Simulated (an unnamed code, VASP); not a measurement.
**Cross-check of ZnS (ZnS(110)) between VASP and the unnamed code**

Wanted: the spread between two codes on one cell, functional and k mesh. Of the first pair: The structure shown is the end of the VASP relaxation below. Valence electrons are named where the data sets of a main pair hold unlike numbers.

Method: plane waves, with VASP 6.6.1 beside it; single point at PBE and band structure at PBE, in the unnamed code.

## Step 1: The structure

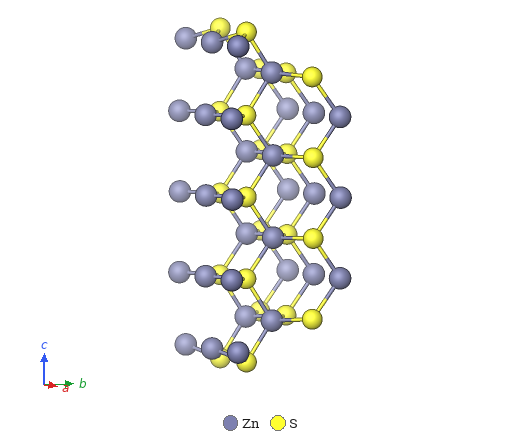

The cell as given, from the side, with the c axis up (zinc blue, sulfur yellow). 2×1×1 cells are drawn. Some periodic images of atoms are drawn too.

The cell holds 18 atoms: 9 Zn and 9 S. Its edges and angles: a = 3.849 Å, b = 5.444 Å, c = 31.397 Å, α = 90.0°, β = 90.0°, γ = 90.0°. It derives from ZnS. As first built, before any earlier steps moved the atoms (in the runner's words): 9 layers, cut at this functional's lattice. Vacuum lies along c.

## Step 2: VASP: relaxation, PBE

This run makes the geometry at which the two programs are then compared.

Lines of VASP's logs that name or quote its potential files are left out.

The input, INCAR:

```
SYSTEM = ZnS
PREC = Normal
ENCUT = 320
EDIFF = 1E-05
NELM = 120
ISMEAR = 0
SIGMA = 0.03
LREAL = Auto
ALGO = Fast
GGA = PE
NBANDS = 100
LORBIT = 11
LWAVE = .FALSE.
LCHARG = .FALSE.
KPAR = 2
NCORE = 2
IBRION = 2
NSW = 60
ISIF = 2
EDIFFG = -0.03
POTIM = 0.4
MAXMIX = 40
IDIPOL = 3
LDIPOL = .TRUE.
DIPOL = 0.5 0.5 0.5
```

The input, POSCAR:

```
ZnS
1.0
    3.8492525117      0.0000000000      0.0000000000
    0.0000000000      5.4436651070      0.0000000000
    0.0000000000      0.0000000000     31.3970100467
Zn S
9 9
Direct
    0.0000000000      0.0000000000      0.2548013300
    0.5000000000      0.5000000000      0.3161010000
    0.0000000000      0.0000000000      0.3774006700
    0.5000000000      0.5000000000      0.4387003300
    0.0000000000      0.0000000000      0.5000000000
    0.5000000000      0.5000000000      0.5612996700
    0.0000000000      0.0000000000      0.6225993300
    0.5000000000      0.5000000000      0.6838990000
    0.0000000000      0.0000000000      0.7451986700
    0.0000000000      0.7500000000      0.3161010000
    0.5000000000      0.2500000000      0.2548013300
    0.0000000000      0.7500000000      0.4387003300
    0.5000000000      0.2500000000      0.3774006700
    0.0000000000      0.7500000000      0.5612996700
    0.5000000000      0.2500000000      0.5000000000
    0.0000000000      0.7500000000      0.6838990000
    0.5000000000      0.2500000000      0.6225993300
    0.5000000000      0.2500000000      0.7451986700
```

The input, KPOINTS:

```
Automatic mesh
0
Gamma
6 5 1
0 0 0
```

The projector-augmented-wave data sets are Zn and S (PBE family, release 64).

Command:

```
$ mpirun -np 4 vasp_std
```

Numbers of over 12 decimals in the logs are rounded to 6 here.

The program printed:

```text
[banner, memory and clock lines left out]
running    4 mpi-ranks, on    1 nodes
 distrk:  each k-point on    2 cores,    2 groups
 distr:  one band on    2 cores,    1 groups

 POSCAR found type information on POSCAR ZnS
 POSCAR found :  2 types and      18 ions
 LDA part: xc-table for (Slater+PW92), standard interpolation
 POSCAR, INCAR and KPOINTS ok, starting setup
 FFT: planning ... GRIDC
 FFT: planning ... GRID_SOFT
 FFT: planning ... GRID
 WAVECAR not read
 entering main loop
       N       E                     dE             d eps       ncg     rms          rms(c)
DAV:   1     0.104889069477E+04    0.10489E+04   -0.55249E+04  2464   0.115E+03
DAV:   2     0.862334790576E+02   -0.96266E+03   -0.91583E+03  2664   0.306E+02
DAV:   3    -0.562871672720E+02   -0.14252E+03   -0.14111E+03  2644   0.125E+02
DAV:   4    -0.640402281189E+02   -0.77531E+01   -0.77077E+01  2808   0.277E+01
DAV:   5    -0.642962369844E+02   -0.25601E+00   -0.25572E+00  2904   0.481E+00    0.199E+01
RMM:   6    -0.598592846871E+02    0.44370E+01   -0.11450E+01  2400   0.123E+01    0.157E+01
RMM:   7    -0.596598388515E+02    0.19945E+00   -0.63871E+00  2402   0.832E+00    0.517E+00
RMM:   8    -0.596708658391E+02   -0.11027E-01   -0.98361E-01  2412   0.373E+00    0.231E+00
RMM:   9    -0.595960319588E+02    0.74834E-01   -0.29349E-01  2400   0.194E+00    0.115E+00
RMM:  10    -0.595964903181E+02   -0.45836E-03   -0.71985E-02  2401   0.129E+00    0.433E-01
RMM:  11    -0.595994034116E+02   -0.29131E-02   -0.23403E-02  2887   0.445E-01    0.376E-01
RMM:  12    -0.595991748210E+02    0.22859E-03   -0.43584E-03  2413   0.249E-01    0.216E-01
RMM:  13    -0.595992121829E+02   -0.37362E-04   -0.74990E-04  2646   0.825E-02    0.187E-01
RMM:  14    -0.595994149410E+02   -0.20276E-03   -0.18555E-04  2408   0.433E-02    0.125E-01
RMM:  15    -0.595995290228E+02   -0.11408E-03   -0.19068E-04  1949   0.293E-02    0.453E-02
RMM:  16    -0.595996204024E+02   -0.91380E-04   -0.10178E-04  1899   0.270E-02    0.502E-02
RMM:  17    -0.595996292096E+02   -0.88071E-05   -0.12675E-05  1482   0.130E-02
   1 F= -.59599629E+02 E0= -.59599629E+02  d E =-.595996E+02
[... from here on, the cycles between the ionic steps are left out ...]
   2 F= -.59882650E+02 E0= -.59882650E+02  d E =-.283021E+00
   7 F= -.60520054E+02 E0= -.60520054E+02  d E =-.296808E+00
   8 F= -.60536085E+02 E0= -.60536085E+02  d E =-.160311E-01
   9 F= -.60536258E+02 E0= -.60536258E+02  d E =-.162043E-01
  10 F= -.60543310E+02 E0= -.60543310E+02  d E =-.705112E-02
  11 F= -.60545340E+02 E0= -.60545340E+02  d E =-.908150E-02
  12 F= -.60549780E+02 E0= -.60549780E+02  d E =-.444015E-02
  13 F= -.60550313E+02 E0= -.60550313E+02  d E =-.497304E-02
  14 F= -.60550292E+02 E0= -.60550292E+02  d E =-.495222E-02
  15 F= -.60550298E+02 E0= -.60550298E+02  d E =-.495837E-02
 curvature:  -0.51 expect dE=-0.261E-03 dE for cont linesearch -0.544E-06
 trial: gam= 0.23229 g(F)=  0.510E-03 g(S)=  0.000E+00 ort =-0.678E-04 (trialstep = 0.310E+01)
 search vector abs. value=  0.711E-03
 bond charge predicted
       N       E                     dE             d eps       ncg     rms          rms(c)
DAV:   1    -0.605504059245E+02   -0.10676E-03   -0.87989E-01  2408   0.305E+00    0.248E-01
RMM:   2    -0.605513819417E+02   -0.97602E-03   -0.13807E-02  2400   0.371E-01    0.289E-01
RMM:   3    -0.605514858327E+02   -0.10389E-03   -0.18608E-03  2405   0.168E-01    0.190E-01
RMM:   4    -0.605514207694E+02    0.65063E-04   -0.55901E-04  2401   0.799E-02    0.110E-01
RMM:   5    -0.605513859835E+02    0.34786E-04   -0.14669E-04  2321   0.406E-02    0.633E-02
RMM:   6    -0.605513999742E+02   -0.13991E-04   -0.57814E-05  1848   0.221E-02    0.557E-02
RMM:   7    -0.605514036925E+02   -0.37184E-05   -0.26504E-05  1664   0.149E-02
  16 F= -.60551404E+02 E0= -.60551404E+02  d E =-.110541E-02
 trial-energy change:   -0.001105  1 .order   -0.001134   -0.001533   -0.000735
 step:   5.9625(harm=  5.9625)  dis= 0.01099  next Energy=   -60.551772 (dE=-0.147E-02)
 reached required accuracy - stopping structural energy minimisation
```

Parts of OUTCAR (step 2):

```text
ion  position               nearest neighbor table
   1  0.000  0.000  0.255-  11 2.36  11 2.36  10 2.36
   2  0.500  0.500  0.316-  10 2.36  10 2.36  13 2.36  11 2.36
   3  0.000  0.000  0.377-  12 2.36  13 2.36  13 2.36  10 2.36
   4  0.500  0.500  0.439-  13 2.36  12 2.36  12 2.36  15 2.36
   5  0.000  0.000  0.500-  15 2.36  15 2.36  12 2.36  14 2.36
   6  0.500  0.500  0.561-  17 2.36  14 2.36  14 2.36  15 2.36
   7  0.000  0.000  0.623-  14 2.36  17 2.36  17 2.36  16 2.36
   8  0.500  0.500  0.684-  16 2.36  16 2.36  17 2.36  18 2.36
   9  0.000  0.000  0.745-  18 2.36  18 2.36  16 2.36
  10  0.000  0.750  0.316-   2 2.36   2 2.36   3 2.36   1 2.36
  11  0.500  0.250  0.255-   1 2.36   1 2.36   2 2.36
  12  0.000  0.750  0.439-   3 2.36   4 2.36   4 2.36   5 2.36
  13  0.500  0.250  0.377-   4 2.36   3 2.36   3 2.36   2 2.36
  14  0.000  0.750  0.561-   7 2.36   6 2.36   6 2.36   5 2.36
  15  0.500  0.250  0.500-   5 2.36   5 2.36   6 2.36   4 2.36
  16  0.000  0.750  0.684-   8 2.36   8 2.36   7 2.36   9 2.36
  17  0.500  0.250  0.623-   6 2.36   7 2.36   7 2.36   8 2.36
  18  0.500  0.250  0.745-   9 2.36   9 2.36   8 2.36

  LATTYP: Found a simple orthorhombic cell.
 ALAT       =     3.8492525117
 B/A-ratio  =     1.4142135624
 C/A-ratio  =     8.1566511813

 Subroutine GETGRP returns: Found  4 space group operations
 (whereof  4 operations were pure point group operations)

The static configuration has the point symmetry C_2v.

 Found     12 irreducible k-points:

   k-points           NKPTS =     12   k-points in BZ     NKDIM =     12   number of bands    NBANDS=    100

   dimension x,y,z NGX =    18 NGY =   24 NGZ =  140
   dimension x,y,z NGXF=    36 NGYF=   48 NGZF=  280

   ENCUT  =  320.0 eV  23.52 Ry    4.85 a.u.   5.61  7.94 45.80*2*pi/ulx,y,z

   NELECT =     162.0000    total number of electrons

 k-points in reciprocal lattice and weights: Automatic mesh
   0.00000000  0.00000000  0.00000000       0.033
   0.16666667  0.00000000  0.00000000       0.067
   0.33333333  0.00000000  0.00000000       0.067
   0.50000000  0.00000000  0.00000000       0.033
   0.00000000  0.20000000  0.00000000       0.067
   0.16666667  0.20000000  0.00000000       0.133
   0.33333333  0.20000000  0.00000000       0.133
   0.50000000  0.20000000  0.00000000       0.067
   0.00000000  0.40000000  0.00000000       0.067
   0.16666667  0.40000000  0.00000000       0.133
   0.33333333  0.40000000  0.00000000       0.133
   0.50000000  0.40000000  0.00000000       0.067

 dipolmoment           0.000000      0.000000      0.000000 electrons x Angstroem

 average (electrostatic) potential at core
       1 -40.0660       2 -39.9205       3 -39.9782       4 -39.9611       5 -39.9576
       6 -39.9611       7 -39.9782       8 -39.9205       9 -40.0660      10 -92.3706
      11 -91.8990      12 -92.3200      13 -92.2781      14 -92.3200      15 -92.2893
      16 -92.3706      17 -92.2781      18 -91.8990

 E-fermi :  -1.4932

 k-point     1 :       0.0000    0.0000    0.0000
  band No.  band energies     occupation
    ...
     77      -1.8674      2.00000
     78      -1.8301      2.00000
     79      -1.7697      2.00000
     80      -1.7246      2.00000
     81      -1.6738      2.00000
     82       0.5030      0.00000
     83       1.0294      0.00000
     84       1.6869      0.00000
     85       1.8577      0.00000
     86       2.1256      0.00000
    ...

 k-point     2 :       0.1667    0.0000    0.0000
  band No.  band energies     occupation
    ...
     77      -2.5139      2.00000
     78      -2.3047      2.00000
     79      -2.2588      2.00000
     80      -2.0533      2.00000
     81      -1.9175      2.00000
     82       1.3891      0.00000
     83       1.7595      0.00000
     84       2.1417      0.00000
     85       2.3612      0.00000
     86       2.4465      0.00000
    ...

 k-point     3 :       0.3333    0.0000    0.0000
  band No.  band energies     occupation
    ...
     77      -3.0155      2.00000
     78      -2.9102      2.00000
     79      -2.7140      2.00000
     80      -2.4445      2.00000
     81      -2.1705      2.00000
     82       1.8469      0.00000
     83       1.8799      0.00000
     84       2.4456      0.00000
     85       2.5384      0.00000
     86       2.5607      0.00000
    ...

  Total       -1.1631468     -0.6655419     -1.0399026      0.0000000      0.0000000      0.0000000
  in kB       -2.8326247     -1.6208018     -2.5324866      0.0000000      0.0000000      0.0000000
  external PRESSURE =      -2.3286377 kB  Pullay stress =       0.0000000 kB

  energy-cutoff  :      320.00
  volume of cell :      657.89
      direct lattice vectors                 reciprocal lattice vectors
     3.849252512  0.000000000  0.000000000     0.259790699  0.000000000  0.000000000
     0.000000000  5.443665107  0.000000000     0.000000000  0.183699765  0.000000000
     0.000000000  0.000000000 31.397010047     0.000000000  0.000000000  0.031850167

 POSITION                                       TOTAL-FORCE (eV/Angst)
 -----------------------------------------------------------------------------------
      0.00000      0.28542      8.40203         0.000000      0.014970      0.010409
      1.92463      2.63773      9.78852        -0.000000     -0.003576      0.016957
      0.00000      5.40691     11.85413        -0.000000      0.004227      0.014367
      1.92463      2.69568     13.74073         0.000000     -0.019374      0.017279
      0.00000      5.43237     15.69851        -0.000000     -0.008513     -0.000000
      1.92463      2.69568     17.65628         0.000000     -0.019374     -0.017279
      0.00000      5.40691     19.54288        -0.000000      0.004227     -0.014367
      1.92463      2.63773     21.60849        -0.000000     -0.003576     -0.016957
      0.00000      0.28542     22.99498        -0.000000      0.014970     -0.010409
      0.00000      4.00774      9.92479        -0.000000      0.007860      0.005021
      1.92463      1.36042      7.83392        -0.000000      0.021282     -0.006818
      0.00000      4.05794     13.77226        -0.000000     -0.012148      0.023039
      1.92463      1.33222     11.80417        -0.000000      0.005767      0.015044
      0.00000      4.05794     17.62475        -0.000000     -0.012148     -0.023039
      1.92463      1.35340     15.69851        -0.000000     -0.029502     -0.000000
      0.00000      4.00774     21.47222        -0.000000      0.007860     -0.005021
      1.92463      1.33222     19.59284        -0.000000      0.005767     -0.015044
      1.92463      1.36042     23.56309        -0.000000      0.021282      0.006818
 -----------------------------------------------------------------------------------
    total drift:                                0.000000      0.051758     -0.000227

  FREE ENERGIE OF THE ION-ELECTRON SYSTEM (eV)
  ---------------------------------------------------
  free  energy   TOTEN  =       -60.5514036925 eV

  energy  without entropy=      -60.5514036925  energy(sigma->0) =      -60.55140369

 reached required accuracy - stopping structural energy minimisation

 vacuum level on the upper side and lower side of the slab         3.892         3.892

 total charge
# of ion       s       p       d       tot
------------------------------------------
    1        0.561   0.430   9.780  10.771
    2        0.514   0.453   9.788  10.755
    3        0.513   0.455   9.789  10.757
    4        0.512   0.450   9.789  10.751
    5        0.512   0.453   9.789  10.754
    6        0.512   0.450   9.789  10.751
    7        0.513   0.455   9.789  10.757
    8        0.514   0.453   9.788  10.755
    9        0.561   0.430   9.780  10.771
   10        1.317   2.425   0.000   3.742
   11        1.332   2.386   0.000   3.718
   12        1.316   2.426   0.000   3.742
   13        1.317   2.418   0.000   3.735
   14        1.316   2.426   0.000   3.742
   15        1.316   2.421   0.000   3.738
   16        1.317   2.425   0.000   3.742
   17        1.317   2.418   0.000   3.735
   18        1.332   2.386   0.000   3.718
--------------------------------------------------
tot         16.593  25.759  88.082 130.434

[... 3 further parts left out ...]
```

CONTCAR:

```
ZnS
   1.00000000000000
     3.8492525117000000    0.0000000000000000    0.0000000000000000
     0.0000000000000000    5.4436651070000002    0.0000000000000000
     0.0000000000000000    0.0000000000000000   31.3970100467000002
  Zn              S
     9     9
Direct
     0.0000000000000000    0.0524317862894519    0.2676061056043297
     0.5000000000000000    0.4845504925928443    0.3117660376971890
     0.0000000000000000    0.9932477676695758    0.3775559493186790
     0.5000000000000000    0.4951950784768945    0.4376446455758894
     0.0000000000000000    0.9979256210230665    0.5000000000000000
     0.5000000000000000    0.4951950784768945    0.5623553544241104
     0.0000000000000000    0.9932477676695758    0.6224440506813210
     0.5000000000000000    0.4845504925928443    0.6882339623028112
     0.0000000000000000    0.0524317862894519    0.7323938943956704
     0.0000000000000000    0.7362215335105161    0.3161060679089827
     0.5000000000000000    0.2499092701585107    0.2495116580860390
     0.0000000000000000    0.7454431391029337    0.4386486797361526
     0.5000000000000000    0.2447288955447563    0.3759646471927785
     0.0000000000000000    0.7454431391029337    0.5613513202638472
     0.5000000000000000    0.2486184522859674    0.5000000000000000
     0.0000000000000000    0.7362215335105161    0.6838939320910172
     0.5000000000000000    0.2447288955447563    0.6240353528072214
     0.5000000000000000    0.2499092701585107    0.7504883419139611
```

The gap is read on the k-mesh alone, so it is an upper bound where the band edges lie off the mesh. The run keeps the 4 symmetry operations of its start, so it cannot find a distortion of lower symmetry.

(Continued in part 2 of 3.)

[Lines on the potential files, build, host, timing and source positions are cut from VASP's logs without a mark.]

[Logs are printed without paths, hosts, clocks, repeated set-up lines and the standing remarks that a program may print on its own settings, such as how far it seeks lower states.]

[Hosts, paths, dates, database ids (printed as entryN), source tags and the programs' standing remarks are cut or masked in the printed files.]
